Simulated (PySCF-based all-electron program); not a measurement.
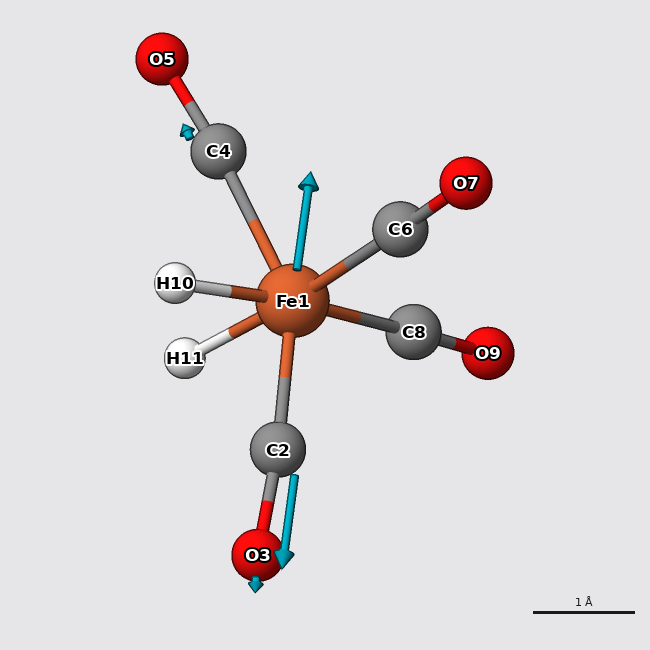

Arrows show the forces on the atoms, 0.2 Å of arrow for 1 eV/Å; forces under a tenth of the largest aren't drawn. Charge 0, singlet. Level of theory: PBE, all-electron, scalar-relativistic (Koelling-Harmon), large uncontracted Gaussian sets (PySCF-based all-electron program).

**Which bond do the forces act along most?**

Fe1–C2, now 1.603 Å: the forces push its atoms apart, so a first step downhill lengthens it.

List the force components in the frame of the picture (x right, y up, z towards the viewer), in eV/Å.

```json
{"atom": "Fe1", "Fx": "0.70", "Fy": "4.94", "Fz": "−1.94"}
{"atom": "C2", "Fx": "−0.64", "Fy": "−4.72", "Fz": "1.86"}
{"atom": "O3", "Fx": "−0.06", "Fy": "−0.80", "Fz": "0.32"}
{"atom": "C4", "Fx": "−0.37", "Fy": "0.77", "Fz": "−0.33"}
{"atom": "O5", "Fx": "0.06", "Fy": "−0.19", "Fz": "0.08"}
{"atom": "C6", "Fx": "0.18", "Fy": "0.15", "Fz": "0.17"}
{"atom": "O7", "Fx": "−0.11", "Fy": "−0.12", "Fz": "−0.13"}
{"atom": "C8", "Fx": "0.20", "Fy": "0.00", "Fz": "−0.21"}
{"atom": "O9", "Fx": "−0.13", "Fy": "0.00", "Fz": "0.17"}
{"atom": "H10", "Fx": "0.09", "Fy": "−0.05", "Fz": "−0.05"}
{"atom": "H11", "Fx": "0.09", "Fy": "0.00", "Fz": "0.08"}
```
